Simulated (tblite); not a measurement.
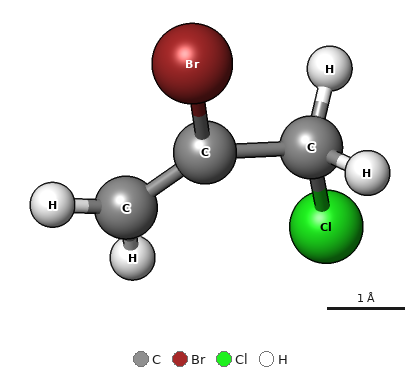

**Figure 1.** The input geometry (ball-and-stick view, seen at a tilt). Bond lengths as drawn: Br–C 1.92 Å, C–C 1.32 to 1.49 Å, C–Cl 1.78 Å and C–H 1.08 to 1.09 Å.

**C₃H₄BrCl: molecular dynamics**

System: C₃H₄BrCl (2-bromo-3-chloro-1-propene), SMILES C=C(Br)CCl.
Method: GFN2-xTB Langevin dynamics, gas phase (tblite 0.8.0).

**The input**
```
{"job": {"dt": 1.5, "steps": 8000, "equilibration": 400, "friction": 0.005, "h_mass": 4.0, "temperature": 300, "xc": "GFN2-xTB", "basis": "xTB", "kind": "md"}, "charge": 0, "multiplicity": 1}
C     -0.939645    -1.032420    -0.210674
C     -0.460406     0.183981    -0.050456
Br    -1.638050     1.697423    -0.055591
C      0.953189     0.613621     0.154162
Cl     2.091635    -0.753393     0.134906
H     -0.283989    -1.885731    -0.207994
H     -1.989801    -1.217553    -0.348829
H      1.259652     1.303764    -0.636356
H      1.061661     1.114284     1.120114
```

The first line tells a small driver script what to run in tblite; the rest is the geometry in Å.

Command:
```bash
OMP_NUM_THREADS=1 python <driver script> task.json out
```

**Output**
```
t/fs     T/K   E - E0/eV
     0.0    291.2    -0.0000
   525.0    367.8     0.3108
  1050.0    189.3     0.4049
  1575.0    307.0     0.1878
  2100.0    280.1     0.2924
  2625.0    205.5     0.2198
  3150.0    268.7     0.3615
  3675.0    349.6     0.1618
  4200.0    391.1     0.3314
  4725.0    231.9     0.5004
  5250.0    249.8     0.3699
  5775.0    450.2     0.3377
  6300.0    305.6     0.2368
  6825.0    325.0     0.2199
  7350.0    147.2     0.3407
  7875.0    341.3     0.3413
  8400.0    244.5     0.2417
  8925.0    303.3     0.1677
  9450.0    327.4     0.2960
  9975.0    259.2     0.4298
 10500.0    272.9     0.3390
 11025.0    192.3     0.2296
 11550.0    243.4     0.2871
 12075.0    256.0     0.4223
 12600.0    166.3     0.2631
```

**Trajectory as extended XYZ (Å, eV, eV/Å), 25 frames, from step=0 to step=8400**
```
9
Properties=species:S:1:pos:R:3:forces:R:3 step=0 time_fs=0.0 energy=-464.26740 temperature=291.2
C    -0.9396   -1.0324   -0.2107    0.0000  -0.0010  -0.0010
C    -0.4604    0.1840   -0.0505    0.0000  -0.0020   0.0020
Br   -1.6381    1.6974   -0.0556   -0.0020   0.0020   0.0010
C     0.9532    0.6136    0.1542    0.0000   0.0010   0.0000
Cl    2.0916   -0.7534    0.1349    0.0000  -0.0010   0.0020
H    -0.2840   -1.8857   -0.2080    0.0020   0.0000  -0.0010
H    -1.9898   -1.2176   -0.3488   -0.0010   0.0010  -0.0010
H     1.2597    1.3038   -0.6364    0.0000  -0.0010  -0.0030
H     1.0617    1.1143    1.1201    0.0010   0.0010   0.0010
9
Properties=species:S:1:pos:R:3:forces:R:3 step=350 time_fs=525.0 energy=-463.95658 temperature=367.8
C    -0.8100   -0.6174   -0.3362   -0.1880  -1.1930  -0.0720
C    -0.4582    0.6451   -0.2150   -0.1440   0.5710   0.2830
Br   -1.6013    1.9462   -1.0668    0.3960   0.1330  -0.2230
C     0.5942    1.2653    0.6892   -0.0400  -1.1480  -1.4060
Cl    1.7396   -0.0828    1.0637   -0.1150   0.6060   0.3210
H    -0.4909   -1.4097    0.3525    0.3930   0.5110  -0.5580
H    -1.4532   -0.9986   -1.1410    0.0190   0.5600   0.6630
H     1.1734    2.0474    0.1814   -0.2000  -0.2140  -0.0190
H     0.1187    1.6742    1.5466   -0.1200   0.1750   1.0090
9
Properties=species:S:1:pos:R:3:forces:R:3 step=700 time_fs=1050.0 energy=-463.86246 temperature=189.3
C    -1.0301    0.2444   -0.2000   -1.7530  -1.4540   0.4860
C    -0.5686    1.4473   -0.2170    1.8770   2.6380  -0.3830
Br   -1.1130    2.8393   -1.4431   -0.4240  -0.2570  -0.1630
C     0.6254    2.0430    0.4948   -2.0310  -0.6220   2.1850
Cl    0.8746    1.1918    2.0644    0.1370  -0.4890   0.2370
H    -0.6122   -0.4283    0.5714   -0.5520   0.1650  -0.8420
H    -1.9922    0.0494   -0.7381    1.2840  -0.3280   0.5400
H     1.5443    1.9657    0.0314    1.5890  -0.0270  -1.3640
H     0.4304    3.0313    0.9023   -0.1270   0.3730  -0.6960
9
Properties=species:S:1:pos:R:3:forces:R:3 step=1050 time_fs=1575.0 energy=-464.07963 temperature=307.0
C    -0.5272    0.2308   -0.0208    0.2290   0.3000  -0.1940
C     0.3309    1.0351   -0.6256    0.8890   0.2800   0.6030
Br   -0.0996    1.9628   -2.2119   -0.2430   0.2270  -0.3140
C     1.7282    1.4722   -0.1676   -0.2850  -0.4550   0.0790
Cl    2.1595    1.0365    1.5139   -0.1990  -0.4260  -0.0150
H    -0.1363   -0.3555    0.7884   -0.3140  -0.0110   0.3410
H    -1.5745    0.1649   -0.3036    0.5130  -0.2610  -0.0540
H     2.5557    1.1034   -0.7995   -0.5150   0.1040   0.0580
H     1.7550    2.5548   -0.0973   -0.0750   0.2420  -0.5040
9
Properties=species:S:1:pos:R:3:forces:R:3 step=1400 time_fs=2100.0 energy=-463.97499 temperature=280.1
C    -0.8640    1.6782   -0.0690    0.4800   0.0590  -1.2400
C    -0.0362    1.4429   -1.0984   -0.5960   0.2760   0.4890
Br   -0.3122    2.2417   -2.8518   -0.1160  -0.2070   0.4580
C     1.2230    0.6084   -1.1144    1.2420   1.9890   0.0290
Cl    1.7553    0.2165    0.5091    0.0250  -0.3310   0.7220
H    -0.6736    1.2896    0.8881    0.6350  -0.7520   0.8370
H    -1.7791    2.2499    0.0077    0.2570   0.1610  -0.9560
H     1.1630   -0.3051   -1.6589   -0.3740  -0.5850  -0.5200
H     2.1355    1.2034   -1.5203   -1.5540  -0.6110   0.1800
9
Properties=species:S:1:pos:R:3:forces:R:3 step=1750 time_fs=2625.0 energy=-464.04755 temperature=205.5
C    -0.1496    2.1954   -0.0793   -0.1580   0.3110   0.3710
C     0.6078    1.4776   -0.8678   -0.2150  -0.1390  -0.2980
Br   -0.1139    1.1622   -2.5866    0.1630  -0.2500  -0.6480
C     1.9099    0.8612   -0.5251    1.1940   0.2940  -1.2560
Cl    1.7000   -0.4327    0.6758    0.1040  -0.0420   0.0050
H     0.0917    2.3883    0.9194    0.6480   0.1590   1.2130
H    -1.0621    2.6512   -0.3522   -0.6960   0.0960  -0.5450
H     2.4011    0.4548   -1.4686   -0.5440   0.1150   1.1080
H     2.6131    1.6352   -0.1323   -0.4970  -0.5450   0.0490
9
Properties=species:S:1:pos:R:3:forces:R:3 step=2100 time_fs=3150.0 energy=-463.90586 temperature=268.7
C     0.5667    2.6231    0.3035    0.3700  -0.0320   0.1860
C     0.9843    1.5324   -0.3186    1.4700  -0.9990  -0.1720
Br    0.1621    1.0157   -1.9830    0.1510   0.1540   0.1460
C     2.1260    0.5740    0.0902   -2.0920   0.5880   0.9590
Cl    1.3346   -0.9191    0.8126    0.4020   0.3850  -0.4360
H     0.8345    3.0153    1.2914    0.2520  -0.5630  -0.6560
H    -0.0934    3.2400   -0.2547   -0.7370   0.3430   0.0150
H     2.8909    0.2980   -0.6013   -0.2280  -0.2640  -0.9570
H     2.6283    1.0436    0.9022    0.4140   0.3870   0.9160
9
Properties=species:S:1:pos:R:3:forces:R:3 step=2450 time_fs=3675.0 energy=-464.10558 temperature=349.6
C     0.4972    2.4559    0.1183    1.5930  -0.9650   1.0890
C     0.5222    1.1942   -0.2707    0.0350  -0.6560   0.3220
Br   -0.4037    0.6493   -1.8245   -0.2820  -0.0570  -0.3090
C     1.2063    0.0394    0.4180    0.9410   0.5190  -0.5150
Cl    0.0807   -1.0635    1.1982   -0.5570  -0.2940   0.1860
H     1.1550    2.7297    0.9590   -0.7230   0.0560  -0.4250
H     0.0269    3.1885   -0.4490   -0.6360   1.0430  -0.5160
H     1.7643   -0.5671   -0.3452   -0.2610   0.5260   0.6920
H     1.8673    0.4152    1.2240   -0.1110  -0.1720  -0.5250
9
Properties=species:S:1:pos:R:3:forces:R:3 step=2800 time_fs=4200.0 energy=-463.93603 temperature=391.1
C     0.0825    2.1011    0.0449   -0.1960  -1.3440  -0.8430
C    -0.0509    0.7780   -0.2448    0.7930   3.0650   1.0400
Br   -0.4165    0.1992   -1.9612   -0.0470  -0.2320  -0.8830
C     0.0448   -0.2790    0.7708    1.6040  -1.1300  -0.3050
Cl   -1.5572   -0.6455    1.2599   -1.7040  -0.8170   0.4440
H     0.1381    2.4950    1.0411    0.2520  -0.3080   0.1660
H     0.1166    2.8574   -0.7293   -0.2790  -0.2460   0.0230
H     0.5716   -1.1764    0.2970   -0.7470   0.7350   0.7240
H     0.5515   -0.0157    1.7046    0.3250   0.2780  -0.3660
9
Properties=species:S:1:pos:R:3:forces:R:3 step=3150 time_fs=4725.0 energy=-463.76701 temperature=231.9
C     0.6004    1.5890    0.6546   -0.2610  -0.0270   2.1970
C    -0.1788    0.7574    0.0150   -0.6760  -1.1390  -1.3670
Br   -0.8415    1.1717   -1.9227    0.5970  -0.2990   1.6580
C    -0.6285   -0.6393    0.4791    0.6320   1.0700   0.3810
Cl   -2.4062   -0.5351    0.8067    0.3710  -0.1760  -0.1760
H     0.8147    1.3097    1.7320    0.0250   0.2330  -1.3180
H     0.8515    2.6144    0.4555    0.0280  -0.1970  -0.5740
H    -0.4334   -1.3827   -0.3287   -0.2270   0.3940   0.8340
H    -0.1506   -0.8778    1.4985   -0.4890   0.1400  -1.6350
9
Properties=species:S:1:pos:R:3:forces:R:3 step=3500 time_fs=5250.0 energy=-463.89754 temperature=249.8
C     0.7026    1.6723    1.2575   -1.5790  -0.2530  -2.0770
C    -0.3030    0.9976    0.7067   -0.4810  -0.1020  -0.1300
Br   -0.6060    1.0833   -1.1532   -0.0720   0.2740  -0.5060
C    -1.2686    0.0536    1.4018    2.0820   0.6100   0.6120
Cl   -2.8357    0.8020    1.7868    0.0420  -0.0890  -0.2810
H     0.9497    1.5805    2.2368    0.4760  -0.2180   2.5150
H     1.2059    2.4148    0.7021    0.6390   0.3230  -0.5360
H    -1.3518   -0.8844    0.8398   -0.3240   0.2680   0.3260
H    -0.7013   -0.0318    2.3483   -0.7830  -0.8120   0.0760
9
Properties=species:S:1:pos:R:3:forces:R:3 step=3850 time_fs=5775.0 energy=-463.92966 temperature=450.2
C     0.8041    2.1567    1.6329    3.6660   2.4910   0.8200
C    -0.1638    1.4142    1.2878   -3.2670  -2.1150  -1.7570
Br   -0.3354    0.6248   -0.5271    0.2060   0.3470   0.8220
C    -1.2983    1.0359    2.2026    0.2030   0.1420  -0.2980
Cl   -2.9979    1.3952    1.6254    0.9300   0.0400   0.1580
H     0.7879    2.5826    2.6342    0.1000  -0.0420  -0.1510
H     1.7313    2.4376    1.0708   -1.2430  -0.5000   0.2870
H    -1.2604   -0.0340    2.3416   -0.1610  -0.4030   0.0790
H    -1.1034    1.5347    3.1522   -0.4330   0.0410   0.0380
9
Properties=species:S:1:pos:R:3:forces:R:3 step=4200 time_fs=6300.0 energy=-464.03059 temperature=305.6
C    -0.2670    3.2483    0.7659    0.1070  -0.8450   0.5890
C    -0.6917    1.9627    0.7812    1.1610   1.6630  -0.4650
Br    0.3663    0.5282    0.0482   -0.2660   0.3670   0.2440
C    -2.0711    1.6482    1.2109    0.4820  -0.3650   0.3870
Cl   -3.0397    1.2544   -0.1914   -0.5750  -0.4170  -0.7550
H    -0.9227    3.9871    1.2460    0.4220  -0.2840  -0.4660
H     0.7382    3.6169    0.4939   -0.8780  -0.5980   0.0230
H    -2.1254    0.8194    1.9297   -0.0130   0.1750  -0.1720
H    -2.4757    2.5646    1.5918   -0.4400   0.3040   0.6140
9
Properties=species:S:1:pos:R:3:forces:R:3 step=4550 time_fs=6825.0 energy=-464.04751 temperature=325.0
C    -0.3993    3.4754   -0.6701    0.7750   0.5660  -0.5240
C    -0.4825    2.2088   -0.3535    0.8090  -0.2580  -0.6520
Br    0.9316    0.9879   -0.7864    0.1450   0.0960  -0.1480
C    -1.5516    1.5690    0.3515   -0.7060  -1.2470   1.7050
Cl   -2.6177    0.5407   -0.6923    0.4180  -0.1010   0.1200
H    -1.1168    4.2361   -0.4625   -0.4130  -0.0400   0.1860
H     0.4820    3.8104   -1.1817    0.1680   0.2440  -0.1360
H    -1.1091    0.9791    1.2179   -0.7750   0.1870  -0.9850
H    -2.2328    2.2962    0.7397   -0.4210   0.5520   0.4320
9
Properties=species:S:1:pos:R:3:forces:R:3 step=4900 time_fs=7350.0 energy=-463.92667 temperature=147.2
C    -0.2341    3.5548   -0.6964    0.0690   1.0040   0.3390
C    -0.4452    2.2586   -0.7294    0.8120   0.2800  -0.3710
Br    0.8463    0.8820   -0.9991    0.2890   0.3530   0.0300
C    -1.7948    1.7592   -0.6731   -0.9270  -0.8270   0.0660
Cl   -2.1586    1.0075   -2.3166   -0.2090   0.3260   0.6780
H    -1.0383    4.2714   -0.4652    0.3910  -0.6210  -0.3320
H     0.7142    4.0182   -0.8020    0.6600   0.0760  -0.0090
H    -1.8264    0.9414    0.0736   -0.6790   0.4220  -0.3680
H    -2.4177    2.6543   -0.4948   -0.4050  -1.0130  -0.0330
9
Properties=species:S:1:pos:R:3:forces:R:3 step=5250 time_fs=7875.0 energy=-463.92610 temperature=341.3
C    -0.9633    3.4059   -2.1620   -0.6650  -0.3280   0.3630
C    -0.7578    2.1175   -1.8662   -0.2210   2.3560  -0.1080
Br    0.9675    1.5294   -1.5552    1.0380  -0.4050   0.2070
C    -1.8223    1.1171   -1.7404   -1.4770   1.7640  -0.2200
Cl   -2.2686    0.6970   -3.3951   -0.3100  -0.6580  -0.6420
H    -1.9805    3.7575   -2.3617    0.5000  -0.1670   0.1080
H    -0.2023    4.1605   -2.1089    0.1580  -0.0950  -0.2970
H    -1.3832    0.3221   -1.2202   -0.2660  -1.5700   0.7520
H    -2.7664    1.5965   -1.3024    1.2430  -0.8980  -0.1650
9
Properties=species:S:1:pos:R:3:forces:R:3 step=5600 time_fs=8400.0 energy=-464.02567 temperature=244.5
C    -0.3300    3.9625   -2.9398    2.2450   0.4780  -0.5910
C     0.1022    2.7666   -2.5702   -0.5980   0.1490  -0.3000
Br    1.9441    2.3532   -2.7084    0.0760  -0.2790   0.0430
C    -0.8384    1.7334   -2.0299   -0.2840   0.2020  -0.2930
Cl   -1.7262    0.7256   -3.2626    0.4270   0.2680  -0.0950
H    -1.3415    4.1291   -2.8214   -1.6420   0.7120  -0.0220
H     0.3442    4.7585   -3.3595   -0.9140  -0.9910   0.5740
H    -0.2797    1.0460   -1.4441    0.2970  -0.7310   0.6250
H    -1.6741    2.1600   -1.4666    0.3930   0.1920   0.0590
9
Properties=species:S:1:pos:R:3:forces:R:3 step=5950 time_fs=8925.0 energy=-464.09967 temperature=303.3
C    -1.1801    3.5992   -3.4211    1.1710  -0.4830   0.1150
C    -0.3253    2.8863   -2.7088    0.5840  -0.5530   0.7070
Br    1.4347    2.4084   -3.4268   -0.5410   0.0860   0.0880
C    -0.4562    2.3006   -1.2990    0.0600   0.6850  -0.0910
Cl   -2.1676    2.2073   -0.7541    0.2390   0.2470  -0.1170
H    -2.0279    3.9364   -2.8954   -0.9910   0.2460  -0.0400
H    -0.9712    3.8641   -4.4501   -0.1780   0.1160   0.3610
H    -0.1267    1.2607   -1.2916    0.2070   0.0990  -0.0970
H     0.1212    2.8778   -0.5143   -0.5510  -0.4430  -0.9260
9
Properties=species:S:1:pos:R:3:forces:R:3 step=6300 time_fs=9450.0 energy=-463.97137 temperature=327.4
C    -0.2692    4.3794   -3.7054    0.9290   0.4040  -0.6700
C    -0.1879    3.4430   -2.7905    1.3110  -0.2810   0.5360
Br    1.5361    2.6642   -2.1622   -0.5660   0.4750  -0.7070
C    -1.2879    2.9724   -1.9592    0.4260  -0.0440   0.8850
Cl   -0.8541    3.1703   -0.2113   -0.2950   0.3700   0.0460
H    -1.2150    4.7545   -4.0451   -0.1750   0.0900   0.1330
H     0.6048    4.8030   -4.2128   -0.4150  -0.4210   0.2330
H    -2.1615    3.5099   -2.1970   -1.1520   0.7910   0.0150
H    -1.4973    1.9406   -1.9890   -0.0630  -1.3830  -0.4690
9
Properties=species:S:1:pos:R:3:forces:R:3 step=6650 time_fs=9975.0 energy=-463.83755 temperature=259.2
C     1.1902    3.9914   -2.4038   -2.1850   1.3760  -0.5960
C     0.3852    2.9326   -2.3093    0.6170   0.4910   0.3840
Br    1.0249    1.4064   -1.4850    0.9020  -1.2100   0.5900
C    -1.0275    2.7457   -2.6047   -1.8300   1.5540  -1.8810
Cl   -2.0616    3.1109   -1.1034    0.5840  -0.2040  -0.8530
H     0.8093    5.0143   -2.7366    0.4780  -1.6660   0.2240
H     2.1744    3.9774   -2.0469    0.9770  -0.1030   0.2430
H    -1.2915    3.5222   -3.4276   -0.0760  -0.9520   1.2820
H    -1.3566    1.7492   -2.9949    0.5330   0.7150   0.6060
9
Properties=species:S:1:pos:R:3:forces:R:3 step=7000 time_fs=10500.0 energy=-463.92836 temperature=272.9
C     1.3128    3.9888   -2.2255    0.1900  -3.1320  -0.4720
C     0.4977    2.9063   -2.3006    0.2910   1.1120  -0.6750
Br    1.0407    1.1131   -2.5447    0.5220  -0.0550   0.0390
C    -1.0110    2.9891   -2.3981    0.6910   0.0120   1.2650
Cl   -1.7135    2.1440   -0.9035    0.1910   0.6040  -0.6240
H     0.8397    4.8832   -2.0903   -0.9160   2.1180   0.2520
H     2.4063    4.0323   -2.3249   -0.7940  -0.5260   0.2630
H    -1.3135    4.0245   -2.4488   -0.3050   0.2490   0.3720
H    -1.4470    2.4617   -3.2241    0.1300  -0.3820  -0.4190
9
Properties=species:S:1:pos:R:3:forces:R:3 step=7350 time_fs=11025.0 energy=-464.03777 temperature=192.3
C     0.9712    4.3030   -2.6066   -1.1990   0.6830   1.3470
C     0.4306    3.0821   -2.7091    0.4540   2.0170   0.4800
Br    1.2096    1.8759   -3.9032   -0.0360  -0.5270  -0.2520
C    -0.7813    2.7034   -1.9444    0.1810  -0.6650   0.4010
Cl   -0.4139    1.1483   -1.0392   -0.2430   0.5120  -0.1240
H     0.5152    5.0644   -1.8793    0.7090  -1.2510  -1.1540
H     1.8116    4.6670   -3.1586    0.1390  -0.1620  -0.1400
H    -1.1319    3.4607   -1.2177    0.4480  -0.3800  -0.3750
H    -1.5752    2.4693   -2.6337   -0.4520  -0.2270  -0.1830
9
Properties=species:S:1:pos:R:3:forces:R:3 step=7700 time_fs=11550.0 energy=-463.98033 temperature=243.4
C     0.1799    3.9918   -1.9835   -2.5090   0.2240   0.6830
C     0.5811    2.9246   -2.6269    0.6420  -1.0140  -0.2720
Br    2.2711    3.0988   -3.4756    0.4040  -0.3770  -0.3050
C    -0.0297    1.5308   -2.6153   -0.3680   0.8820   0.7450
Cl    0.4959    0.7233   -1.0802    0.3190  -0.0830  -0.0670
H    -0.8710    3.9119   -1.5946    1.1660   0.3920   0.0300
H     0.6730    4.9506   -1.9049   -0.0420  -0.3830  -0.1600
H    -1.1271    1.5764   -2.4191    0.6720   0.0650  -0.8350
H     0.2978    0.8934   -3.4432   -0.2840   0.2950   0.1810
9
Properties=species:S:1:pos:R:3:forces:R:3 step=8050 time_fs=12075.0 energy=-463.84510 temperature=256.0
C    -0.1462    3.1123   -3.2458   -0.0130   1.3270  -0.8600
C     0.8003    2.3706   -2.7115    0.0150   0.2430   0.1290
Br    2.5538    2.7633   -3.2967    0.5840  -0.5200   0.0520
C     0.5120    1.3341   -1.6833    0.6350  -1.2370  -1.0730
Cl   -0.2302    1.9088   -0.2747   -0.8070   1.2110   1.9510
H    -1.1238    3.1882   -2.8086   -0.2480  -0.3170  -0.3170
H     0.1168    3.8052   -4.0799   -0.4790  -0.5370   0.9600
H    -0.2420    0.6718   -2.0907   -0.1690  -0.4410  -0.5520
H     1.3342    0.6949   -1.3601    0.4820   0.2720  -0.2900
9
Properties=species:S:1:pos:R:3:forces:R:3 step=8400 time_fs=12600.0 energy=-464.00425 temperature=166.3
C     1.0165    4.4235   -3.6030   -2.2280  -0.0510   1.9040
C     1.5664    3.3510   -3.0609   -0.2780   0.7110  -0.2830
Br    2.9678    2.4045   -3.9539    0.2190   0.1700  -0.1500
C     1.2224    2.6737   -1.7829    0.0090  -1.3520  -1.0370
Cl   -0.4151    2.9872   -1.2185   -0.1870   0.0330   0.0270
H     0.0797    4.9087   -3.1417    1.6660  -0.8340  -0.3660
H     1.2170    4.8176   -4.5371    0.7220   0.4640  -1.3990
H     1.3583    1.5859   -2.0351   -0.4920   0.5410   0.6630
H     1.8978    2.9114   -0.9947    0.5700   0.3170   0.6410
```

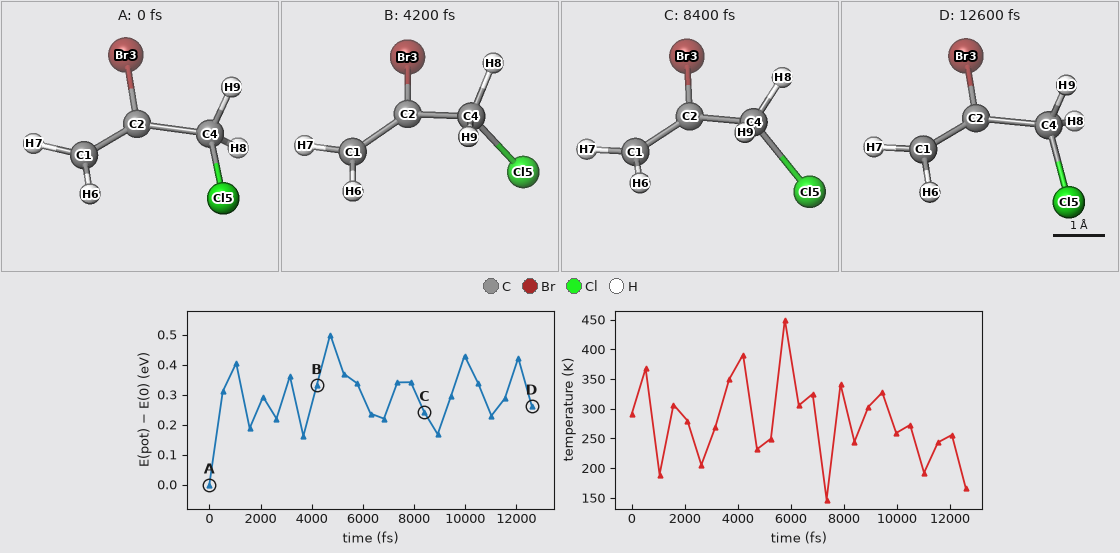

**Figure 2.** Frames of the molecular dynamics (ball-and-stick, seen at a tilt) above the curves, on which the letters mark them. The trajectory kept here has 25 frames over 12600 fs. The temperature starts at 291 K, ranges from 147 to 450 K and averages 260 K over the second half. The potential energy ends 0.263 eV above its first value. After an unweighted best fit of the last frame on the first, the root-mean-square displacement is 0.21 Å.

**Results in brief**

```csv
quantity,value
outcome,finished
mean temperature over the second half,260 K
trajectory,"25 frames kept, 12600 fs"
hardware,"1 CPU thread, shared host"
wall time,40 s
peak memory,0.39 GiB
```

Hardware: one thread of AMD EPYC 7B13. The machine was shared with other jobs.
